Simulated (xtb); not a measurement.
**Frequency calculation of Si$_{2}$H$_{5}$O$_{3}$ (part 1 of 2)**

Si$_{2}$H$_{5}$O$_{3}$, multiplicity 2, computed with GFN2-xTB (xtb 6.7.1).

The geometry was optimised with GFN2-xTB.

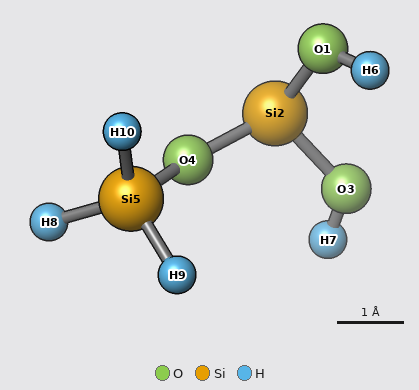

The structure (ball-and-stick view, seen at a tilt; atoms are numbered from 1 in the order of the input). Bond lengths as drawn: H–O 0.95 to 0.96 Å, H–Si 1.46 to 1.47 Å and O–Si 1.61 to 1.64 Å.

The input (mol.coord)
```
$coord
      0.551554363995      3.419950751303     -2.545706754267  o
      1.123479975613      0.423601008096     -2.470835805209  si
      4.050760228964      0.110908026254     -1.513972982005  o
     -0.715450310783     -1.163031943401     -0.587043420615  o
     -2.463635948675     -1.388759728987      1.916843694514  si
      1.498533919567      4.531997883861     -1.467995945393  h
      4.668058164834     -1.510760447593     -1.030278683146  h
     -3.538020839569     -3.918573886546      1.701566094397  h
     -0.820462391529     -1.127372811429      4.131753890666  h
     -4.354817162416      0.622041148443      1.865669911059  h
$end
```

File .CHRG
```
0
```

File .UHF
```
1
```

File xtb.inp
```
$hess
   sccacc=10
$end
```

Run on 1 thread of Intel Xeon @ 2.50GHz (Skylake/Cascade Lake), 189 GiB of memory available, shared host.

Launch command:
```bash
xtb mol.coord --hess --input xtb.inp --gfn2 -P 1 > out.txt 2> xtb.err
```

The program's output
```
* xtb version 6.7.1
   ID    Z sym.   atoms
    1    8 o      1, 3, 4
    2   14 si     2, 5
    3    1 h      6-10

           -------------------------------------------------
          |                Calculation Setup                |
           -------------------------------------------------

          program call               : xtb mol.coord --hess --input xtb.inp --gfn2 -P 1
          coordinate file            : mol.coord
          omp threads                :                     1

           -------------------------------------------------
          |                 G F N 2 - x T B                 |
           -------------------------------------------------

      * Hamiltonian:
        H0-scaling (s, p, d)           1.850000    2.230000    2.230000
        zeta-weighting                 0.500000
      * Dispersion:
        s8                             2.700000
        a1                             0.520000
        a2                             5.000000
        s9                             5.000000
      * Repulsion:
        kExp                           1.500000    1.000000
        rExp                           1.000000
      * Coulomb:
        alpha                          2.000000
        third order                    shell-resolved
        anisotropic                    true
        a3                             3.000000
        a5                             4.000000
        cn-shift                       1.200000
        cn-exp                         4.000000
        max-rad                        5.000000

          ...................................................
          :                      SETUP                      :
          :.................................................:
          :  # basis functions                  37          :
          :  # atomic orbitals                  35          :
          :  # shells                           17          :
          :  # electrons                        31          :
          :  max. iterations                   250          :
          :  Hamiltonian                  GFN2-xTB          :
          :  restarted?                      false          :
          :  GBSA solvation                  false          :
          :  PC potential                    false          :
          :  electronic temp.          300.0000000     K    :
          :  accuracy                    1.0000000          :
          :  -> integral cutoff          0.2500000E+02      :
          :  -> integral neglect         0.1000000E-07      :
          :  -> SCF convergence          0.1000000E-05 Eh   :
          :  -> wf. convergence          0.1000000E-03 e    :
          :  Broyden damping             0.4000000          :
          :  net charge                          0          :
          :  unpaired electrons                  1          :
          ...................................................

 iter      E             dE          RMSdq      gap      omega  full diag
   1    -18.3996295 -0.183996E+02  0.778E+00    3.08       0.0  T
   2    -18.4495034 -0.498739E-01  0.402E+00    2.24       1.0  T
   3    -18.4512889 -0.178551E-02  0.193E+00    3.61       1.0  T
   4    -18.4560953 -0.480644E-02  0.911E-01    3.33       1.0  T
   5    -18.4558594  0.235908E-03  0.497E-01    3.45       1.0  T
   6    -18.4562492 -0.389729E-03  0.101E-01    3.31       1.0  T
   7    -18.4562506 -0.144605E-05  0.410E-02    3.30       1.0  T
   8    -18.4562536 -0.300426E-05  0.190E-02    3.30       1.7  T
   9    -18.4562551 -0.148161E-05  0.732E-03    3.30       4.3  T
  10    -18.4562552 -0.985641E-07  0.214E-03    3.30      14.8  T
  11    -18.4562552 -0.565371E-08  0.119E-03    3.30      26.7  T
  12    -18.4562552 -0.200017E-08  0.358E-04    3.30      88.2  T
  13    -18.4562552 -0.456531E-09  0.641E-05    3.30     493.5  T

   *** convergence criteria satisfied after 13 iterations ***

         #    Occupation            Energy/Eh            Energy/eV
      -------------------------------------------------------------
         1        2.0000           -0.7857598             -21.3816
       ...           ...                  ...                  ...
        10        2.0000           -0.4856034             -13.2139
        11        2.0000           -0.4744453             -12.9103
        12        2.0000           -0.4661187             -12.6837
        13        2.0000           -0.4627845             -12.5930
        14        2.0000           -0.4137363             -11.2583
        15        2.0000           -0.4131639             -11.2428
        16        1.0000           -0.2959528              -8.0533 (HOMO)
        17                         -0.1748433              -4.7577 (LUMO)
        18                         -0.1603307              -4.3628
        19                         -0.1568960              -4.2694
        20                         -0.1130552              -3.0764
        21                         -0.0848102              -2.3078
       ...                                ...                  ...
        35                          0.9339458              25.4140
      -------------------------------------------------------------
                  HL-Gap            0.1211094 Eh            3.2956 eV
             Fermi-level           -0.2949782 Eh           -8.0268 eV

 SCC (total)                   0 d,  0 h,  0 min,  0.020 sec
 SCC setup                      ...        0 min,  0.000 sec (  1.118%)
 Dispersion                     ...        0 min,  0.000 sec (  0.501%)
 classical contributions        ...        0 min,  0.000 sec (  0.162%)
 integral evaluation            ...        0 min,  0.003 sec ( 14.241%)
 iterations                     ...        0 min,  0.012 sec ( 57.382%)
 molecular gradient             ...        0 min,  0.005 sec ( 24.582%)
 printout                       ...        0 min,  0.000 sec (  1.801%)

         :::::::::::::::::::::::::::::::::::::::::::::::::::::
         ::                     SUMMARY                     ::
         :::::::::::::::::::::::::::::::::::::::::::::::::::::
         :: total energy             -18.339565957417 Eh    ::
         :: gradient norm              0.000036354054 Eh/a0 ::
         :: HOMO-LUMO gap              3.295555870385 eV    ::
         ::.................................................::
         :: SCC energy               -18.456247014578 Eh    ::
         :: -> isotropic ES            0.090525729055 Eh    ::
         :: -> anisotropic ES         -0.002689827923 Eh    ::
         :: -> anisotropic XC         -0.000621715918 Eh    ::
         :: -> dispersion             -0.006480973217 Eh    ::
         :: repulsion energy           0.116681057161 Eh    ::
         :: add. restraining           0.000000000000 Eh    ::
         :: total charge               0.000000000000 e     ::
         :::::::::::::::::::::::::::::::::::::::::::::::::::::

           -------------------------------------------------
          |                Numerical Hessian                |
           -------------------------------------------------
step length          :   0.00500
SCC accuracy         :  10.00000
Hessian scale factor :   1.00000
frozen atoms in %    :   0.00000    0
RMS gradient         :   0.00004
estimated CPU  time      0.01 min

writing file <hessian>.

 projected vibrational frequencies (cm⁻¹)
eigval :       -0.00    -0.00    -0.00    -0.00     0.00     0.00
eigval :       29.98    53.95    71.38   170.40   231.83   260.76
eigval :      321.32   329.51   566.08   595.62   623.72   763.60
eigval :      782.59   791.26   812.06   831.88   870.07   937.59
eigval :     1063.15  2237.14  2284.43  2305.46  3517.16  3686.38
           -------------------------------------------------
          |                Property Printout                |
           -------------------------------------------------

    * Orbital Energies and Occupations

         #    Occupation            Energy/Eh            Energy/eV
      -------------------------------------------------------------
         1        2.0000           -0.7857599             -21.3816
       ...           ...                  ...                  ...
         4        2.0000           -0.6537336             -17.7890
         5        2.0000           -0.5985431             -16.2872
         6        2.0000           -0.5695136             -15.4973
         7        2.0000           -0.5325256             -14.4908
         8        2.0000           -0.4994759             -13.5914
         9        2.0000           -0.4890376             -13.3074
        10        2.0000           -0.4856037             -13.2139
        11        2.0000           -0.4744455             -12.9103
        12        2.0000           -0.4661189             -12.6837
        13        2.0000           -0.4627848             -12.5930
        14        2.0000           -0.4137360             -11.2583
        15        2.0000           -0.4131636             -11.2428
        16        1.0000           -0.2959526              -8.0533 (HOMO)
        17                         -0.1748430              -4.7577 (LUMO)
        18                         -0.1603304              -4.3628
        19                         -0.1568957              -4.2693
        20                         -0.1130550              -3.0764
        21                         -0.0848102              -2.3078
        22                         -0.0486033              -1.3226
        23                         -0.0211681              -0.5760
        24                          0.0108544               0.2954
        25                          0.1039368               2.8283
        26                          0.1301403               3.5413
        27                          0.1454174               3.9570
       ...                                ...                  ...
        35                          0.9339458              25.4140
      -------------------------------------------------------------
                  HL-Gap            0.1211097 Eh            3.2956 eV
             Fermi-level           -0.2949780 Eh           -8.0268 eV
```
